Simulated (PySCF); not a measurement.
**Geometry relaxation, with input and output: CH$_{3}$B$_{2}$Cl (part 1 of 2)**

- system: CH$_{3}$B$_{2}$Cl
- method: RKS PBE-D4/def2-SVP, density fitting (PySCF 2.14.0)

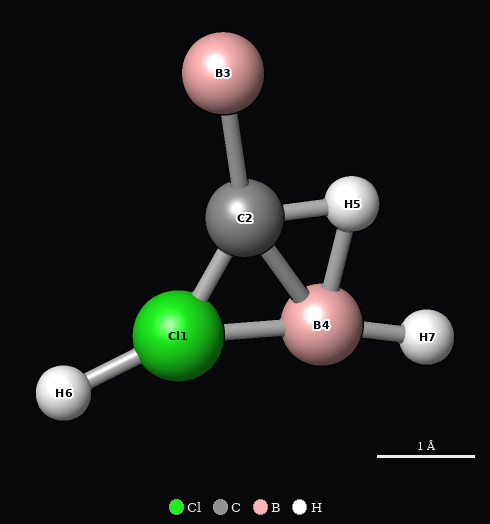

The structure as given in the input (ball-and-stick view, seen at a tilt; atoms are numbered from 1 in the order of the input).

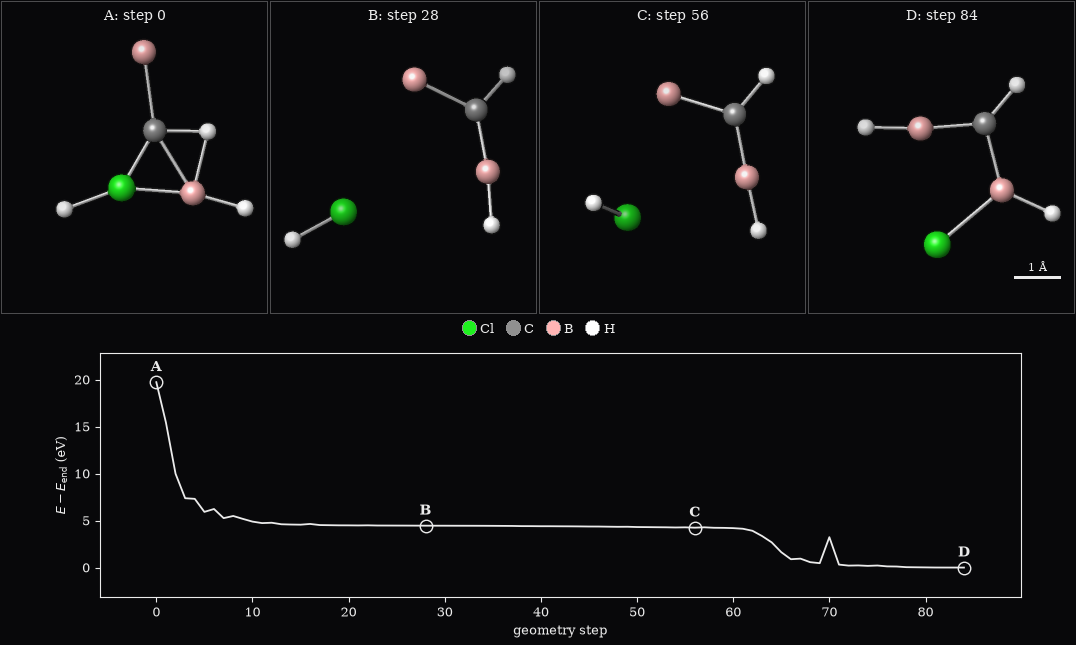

Frames of the relaxation (ball-and-stick view, seen on its broad side) above the curves, on which the letters mark them (steps are counted from 0).

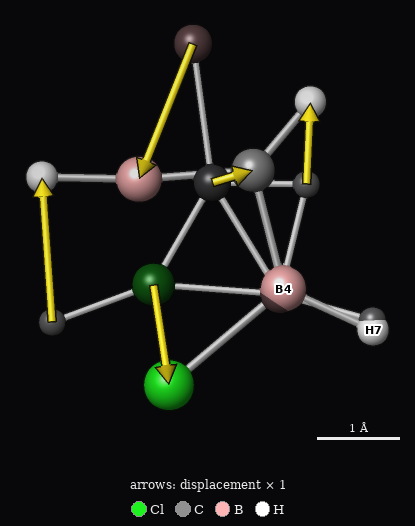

Start (faint) and end (solid) with the displacements as yellow arrows, at true length (ball-and-stick view, seen on its broad side). The two geometries are laid on each other by the best rigid fit. The largest moves after the best rigid fit, 1.80 Å, are those of B3 and H6. Largest moves by element: B 1.80 Å, H 1.79 Å, Cl 1.25 Å, C 0.53 Å. Among the contacts that change: B3–H6 3.842 → 1.196 Å, Cl1–H6 1.330 → 3.004 Å, Cl1–C2 1.444 → 2.840 Å, B4–H5 1.388 → 2.324 Å. New bonds form: B3–H6 (3.84 → 1.20 Å). Bonds break: B4–H5 (1.39 → 2.32 Å), Cl1–C2 (1.44 → 2.84 Å), Cl1–H6 (1.33 → 3.00 Å). Among the angles that change: B4–C2–H5 57.5° → 125.7°, Cl1–B4–C2 54.2° → 115.8°, B3–C2–B4 156.4° → 99.9°. After 84 geometry steps the energy has fallen by 19.728 eV. The largest force component goes from 14 to 0.028 eV/Å. (Atoms are counted from 1 in the order of the input.)

The input that produced these results follows, with the program's output.

**Input file**
```python
import json, numpy as np
from pyscf import gto, scf, dft, mp, cc
EV, BOHR = 27.211386245988, 0.529177210903
mol = gto.M(atom="""
Cl -0.125625 0.935567 0.558606
C -0.545713 -0.154335 -0.290610
B -1.910292 -0.763944 -1.161239
B 0.965922 -0.136602 0.250908
H 0.223522 -0.986022 -0.557709
H -0.604309 2.048171 1.108038
H 1.936559 -0.814422 0.154441
""", basis="def2-svp", charge=0, spin=0, max_memory=4335, verbose=0)
def mean_field(mol, dm=None):
    mf = dft.RKS(mol, xc="pbe").density_fit()
    mf.conv_tol = 1e-9; mf.grids.level = 4
    mf.kernel(dm0=dm)
    if not mf.converged: mf = mf.newton().run(mf.mo_coeff, mf.mo_occ)
    assert mf.converged
    return mf
def d4(mol):
    from pyscf.dispersion.dftd4 import DFTD4Dispersion
    real = gto.M(atom=[(mol.atom_pure_symbol(i), mol.atom_coord(i)) for i in range(7)], unit='B', charge=mol.charge, spin=None, basis='def2-svp', verbose=0)
    r = DFTD4Dispersion(real, xc="pbe", atm=True).get_dispersion(grad=True); return r["energy"], r["gradient"]
def energy_and_gradient(mol, dm=None):
    mf = mean_field(mol, dm); e, g = d4(mol)
    return mf, (mf.e_tot + e) * EV, (mf.nuc_grad_method().kernel()[:7] + g) * EV / BOHR
out = {}
# rational-function steps on a BFGS-updated Hessian; the first Hessian (eV/A^2) comes from GFN2-xTB
H = np.load("h0.npy"); x = mol.atom_coords(unit="A").ravel(); dm = old = None; trust = 0.2; steps = []
for it in range(90):
    mol.set_geom_(x.reshape(-1, 3), unit="A"); mf, e, g = energy_and_gradient(mol, dm); g = g.ravel(); dm = mf.make_rdm1()
    print(f"relax step {it + 1}: E = {e:.6f} eV, largest force component {abs(g).max():.4f} eV/A", flush=True); steps.append([e, x.reshape(-1, 3).tolist(), (-g).reshape(-1, 3).tolist()])
    if abs(g).max() < 0.03: out['converged'] = True; break
    if old is not None:
        s, z = x - old[0], g - old[1]
        if s @ z > 1e-8: H = H + np.outer(z, z) / (s @ z) - np.outer(H @ s, H @ s) / (s @ H @ s)
        trust = max(0.03, trust / 2) if e > old[2] + 1e-4 else min(0.35, trust * 1.3)
    w, V = np.linalg.eigh(H); w = np.maximum(abs(w), 0.08); f = V.T @ g; M = np.diag(np.append(w, 0.0)); M[-1, :-1] = M[:-1, -1] = f
    dx = V @ (-f / (w - np.linalg.eigvalsh(M)[0])); big = np.linalg.norm(dx.reshape(-1, 3), axis=1).max(); dx *= min(1, trust / big)
    old = (x, g, e); x = x + dx
out.update(energy=e, forces=steps[-1][2], positions=steps[-1][1], steps=steps)
out['s2'] = mf.spin_square()[0]; out['nelec'] = mol.nelec
print(f"Total energy {out['energy']:.6f} eV, <S^2> {out['s2']:.4f}")
json.dump(out, open("out.json", "w"), default=float)
```

Launch command:
```bash
OMP_NUM_THREADS=2 python run.py
```

**Log**
```
630245 eV, largest force component 6.7616 eV/A
relax step 5: E = -14938.696387 eV, largest force component 9.2236 eV/A
relax step 6: E = -14940.084694 eV, largest force component 2.9031 eV/A
relax step 7: E = -14939.776375 eV, largest force component 4.8717 eV/A
relax step 8: E = -14940.749596 eV, largest force component 2.8004 eV/A
relax step 9: E = -14940.520304 eV, largest force component 2.2763 eV/A
relax step 10: E = -14940.828644 eV, largest force component 1.7627 eV/A
relax step 11: E = -14941.118267 eV, largest force component 1.0974 eV/A
relax step 12: E = -14941.277488 eV, largest force component 0.8439 eV/A
relax step 13: E = -14941.238982 eV, largest force component 2.0649 eV/A
relax step 14: E = -14941.400534 eV, largest force component 1.1760 eV/A
relax step 15: E = -14941.429602 eV, largest force component 0.7310 eV/A
relax step 16: E = -14941.445459 eV, largest force component 1.0872 eV/A
relax step 17: E = -14941.367889 eV, largest force component 1.5968 eV/A
relax step 18: E = -14941.486254 eV, largest force component 0.6845 eV/A
relax step 19: E = -14941.501043 eV, largest force component 0.3831 eV/A
relax step 20: E = -14941.515606 eV, largest force component 0.2163 eV/A
relax step 21: E = -14941.518531 eV, largest force component 0.3845 eV/A
relax step 22: E = -14941.527260 eV, largest force component 0.2031 eV/A
relax step 23: E = -14941.514698 eV, largest force component 0.8887 eV/A
relax step 24: E = -14941.535491 eV, largest force component 0.4660 eV/A
relax step 25: E = -14941.537827 eV, largest force component 0.1193 eV/A
relax step 26: E = -14941.540718 eV, largest force component 0.1525 eV/A
relax step 27: E = -14941.543590 eV, largest force component 0.4264 eV/A
relax step 28: E = -14941.547667 eV, largest force component 0.2917 eV/A
relax step 29: E = -14941.551329 eV, largest force component 0.1526 eV/A
relax step 30: E = -14941.554307 eV, largest force component 0.1736 eV/A
relax step 31: E = -14941.555001 eV, largest force component 0.3179 eV/A
relax step 32: E = -14941.558135 eV, largest force component 0.1846 eV/A
relax step 33: E = -14941.559666 eV, largest force component 0.1130 eV/A
relax step 34: E = -14941.561453 eV, largest force component 0.1398 eV/A
relax step 35: E = -14941.564578 eV, largest force component 0.1204 eV/A
relax step 36: E = -14941.568948 eV, largest force component 0.1667 eV/A
relax step 37: E = -14941.574888 eV, largest force component 0.2723 eV/A
relax step 38: E = -14941.580219 eV, largest force component 0.3296 eV/A
relax step 39: E = -14941.598760 eV, largest force component 0.3876 eV/A
relax step 40: E = -14941.600942 eV, largest force component 0.3668 eV/A
relax step 41: E = -14941.609927 eV, largest force component 0.3455 eV/A
relax step 42: E = -14941.610632 eV, largest force component 0.1418 eV/A
relax step 43: E = -14941.617113 eV, largest force component 0.1251 eV/A
relax step 44: E = -14941.621609 eV, largest force component 0.5242 eV/A
relax step 45: E = -14941.629502 eV, largest force component 0.3288 eV/A
relax step 46: E = -14941.641210 eV, largest force component 0.1531 eV/A
relax step 47: E = -14941.643941 eV, largest force component 0.5529 eV/A
relax step 48: E = -14941.659014 eV, largest force component 0.1634 eV/A
relax step 49: E = -14941.672069 eV, largest force component 0.2472 eV/A
relax step 50: E = -14941.666134 eV, largest force component 0.7778 eV/A
relax step 51: E = -14941.696424 eV, largest force component 0.2431 eV/A
relax step 52: E = -14941.704908 eV, largest force component 0.2933 eV/A
relax step 53: E = -14941.715928 eV, largest force component 0.4710 eV/A
relax step 54: E = -14941.724815 eV, largest force component 0.3208 eV/A
relax step 55: E = -14941.743228 eV, largest force component 0.4881 eV/A
relax step 56: E = -14941.728746 eV, largest force component 1.0834 eV/A
relax step 57: E = -14941.764125 eV, largest force component 0.1506 eV/A
relax step 58: E = -14941.726218 eV, largest force component 1.2195 eV/A
relax step 59: E = -14941.774889 eV, largest force component 0.4161 eV/A
relax step 60: E = -14941.784604 eV, largest force component 0.2992 eV/A
relax step 61: E = -14941.812862 eV, largest force component 0.5619 eV/A
relax step 62: E = -14941.877554 eV, largest force component 1.0796 eV/A
relax step 63: E = -14942.093928 eV, largest force component 1.4816 eV/A
relax step 64: E = -14942.651881 eV, largest force component 2.3538 eV/A
relax step 65: E = -14943.324694 eV, largest force component 4.1519 eV/A
relax step 66: E = -14944.373855 eV, largest force component 3.8970 eV/A
relax step 67: E = -14945.121530 eV, largest force component 4.6859 eV/A
relax step 68: E = -14945.059685 eV, largest force component 3.6067 eV/A
relax step 69: E = -14945.435528 eV, largest force component 3.5983 eV/A
relax step 70: E = -14945.542382 eV, largest force component 2.7530 eV/A
relax step 71: E = -14942.774126 eV, largest force component 17.0664 eV/A
relax step 72: E = -14945.692718 eV, largest force component 2.1547 eV/A
relax step 73: E = -14945.800431 eV, largest force component 1.4027 eV/A
relax step 74: E = -14945.781484 eV, largest force component 1.7020 eV/A
relax step 75: E = -14945.827922 eV, largest force component 1.3277 eV/A
relax step 76: E = -14945.791602 eV, largest force component 2.2461 eV/A
relax step 77: E = -14945.883460 eV, largest force component 1.5372 eV/A
relax step 78: E = -14945.897579 eV, largest force component 1.1563 eV/A
relax step 79: E = -14945.966296 eV, largest force component 0.6619 eV/A
relax step 80: E = -14945.979058 eV, largest force component 0.8032 eV/A
relax step 81: E = -14945.991100 eV, largest force component 0.5576 eV/A
relax step 82: E = -14946.003941 eV, largest force component 0.1923 eV/A
relax step 83: E = -14946.006717 eV, largest force component 0.1425 eV/A
relax step 84: E = -14946.008038 eV, largest force component 0.0545 eV/A
relax step 85: E = -14946.008323 eV, largest force component 0.0282 eV/A
Total energy -14946.008323 eV, <S^2> 0.0000
```

**Trajectory as extended XYZ (Å, eV, eV/Å), 29 of the 85 frames kept, from step=1 to step=85**
```
7
Properties=species:S:1:pos:R:3:forces:R:3 step=1 energy=-14926.28037
Cl   -0.1256    0.9356    0.5586   -0.3120  14.0428   9.3181
C    -0.5457   -0.1543   -0.2906   -5.7195 -11.7854  -9.6665
B    -1.9103   -0.7639   -1.1612    1.6681   1.4941   1.7516
B     0.9659   -0.1366    0.2509    6.2762  -6.2824  -1.8746
H     0.2235   -0.9860   -0.5577   -0.4197   0.2403  -0.4366
H    -0.6043    2.0482    1.1080   -1.8065   2.0922   0.4731
H     1.9366   -0.8144    0.1544    0.3131   0.1982   0.4348
7
Properties=species:S:1:pos:R:3:forces:R:3 step=4 energy=-14938.63025
Cl   -0.2696    1.4126    0.8505    1.6288  -2.7699  -0.9670
C    -0.4302   -0.4465   -0.4559    0.9644  -1.6469  -0.9550
B    -1.7322   -0.6104   -0.9712   -3.8063  -0.4337  -1.4938
B     0.8103   -0.4886   -0.0327    6.7616  -0.8426   1.9706
H     0.2838   -1.3658   -0.8464   -1.0339  -1.0599  -1.0832
H    -0.7682    2.3716    1.2549   -2.5768   6.1852   2.9029
H     2.0461   -0.7444    0.2632   -1.9376   0.5679  -0.3743
7
Properties=species:S:1:pos:R:3:forces:R:3 step=7 energy=-14939.77637
Cl   -0.3571    1.4930    0.8760   -1.3899   2.6210   1.1410
C    -0.3941   -0.6590   -0.5710    4.5265  -0.3620   1.4153
B    -1.7048   -0.6154   -1.0226   -4.8717   0.2383  -1.6249
B     0.8711   -0.5626   -0.0484    3.8696   0.1857   1.6205
H     0.2035   -1.5238   -0.9603   -0.0059  -1.4494  -0.9909
H    -0.8888    2.6654    1.4033    1.0024  -1.4836  -0.5269
H     2.2101   -0.6691    0.3855   -3.1311   0.2502  -1.0341
7
Properties=species:S:1:pos:R:3:forces:R:3 step=10 energy=-14940.82864
Cl   -0.3656    1.5969    0.9392   -0.5789   0.8819   0.3494
C    -0.3036   -0.7411   -0.5950    1.1241  -1.0250  -0.3159
B    -1.8425   -0.4535   -0.9734    1.7627  -0.1848   0.5279
B     0.9950   -0.5601    0.0069   -1.3438  -0.6291  -0.8938
H     0.1406   -1.7252   -1.1096   -0.7546   0.9793   0.4171
H    -0.8416    2.7221    1.4435    0.3654  -0.3695  -0.0811
H     2.1574   -0.7106    0.3510   -0.5750   0.3472  -0.0035
7
Properties=species:S:1:pos:R:3:forces:R:3 step=13 energy=-14941.23898
Cl   -0.4435    1.7214    1.0025   -0.1228   0.7240   0.4180
C    -0.1668   -0.9473   -0.6943   -2.0649  -1.6425  -1.7758
B    -1.6234   -0.3116   -0.7910    1.1769  -0.4938   0.0690
B     1.0238   -0.6749   -0.0563    0.8826  -0.1665   0.1675
H    -0.1917   -1.9563   -1.3583   -0.0031   1.9559   1.2702
H    -0.7770    2.8805    1.5531    0.1702  -0.6533  -0.3355
H     2.1180   -0.5831    0.4073   -0.0389   0.2761   0.1865
7
Properties=species:S:1:pos:R:3:forces:R:3 step=16 energy=-14941.44546
Cl   -0.5508    1.7537    1.0326    0.0330  -0.1350   0.0770
C    -0.1530   -1.1090   -0.6505   -0.2777   1.0872  -0.0503
B    -1.4189   -0.2936   -1.0909    0.6646  -0.4111   0.2990
B     1.0313   -0.6779   -0.0302    0.0794  -0.3495  -0.1097
H    -0.1965   -2.0493   -1.2103   -0.0724  -0.4582  -0.1433
H    -0.8701    2.8968    1.5497   -0.0099   0.1280  -0.0214
H     2.0973   -0.3913    0.4626   -0.4172   0.1385  -0.0515
7
Properties=species:S:1:pos:R:3:forces:R:3 step=19 energy=-14941.50104
Cl   -0.5631    1.8108    1.0267    0.0798  -0.2646   0.0107
C    -0.1007   -1.1181   -0.7480    0.3463   0.3831   0.3583
B    -1.4056   -0.3574   -0.9837   -0.0478   0.0380  -0.0337
B     1.0386   -0.7201   -0.0277   -0.2868  -0.3441  -0.3616
H    -0.2176   -2.0703   -1.2863    0.0138  -0.2370  -0.0978
H    -0.8337    2.9713    1.5184   -0.0416   0.2647   0.0492
H     2.0194   -0.3862    0.5632   -0.0638   0.1600   0.0748
```

Run time: the PySCF run behind this (7 atoms in its input) took 8.8 min of wall time on 2 threads of Arm Neoverse V1. The host was shared, so the time is rough.
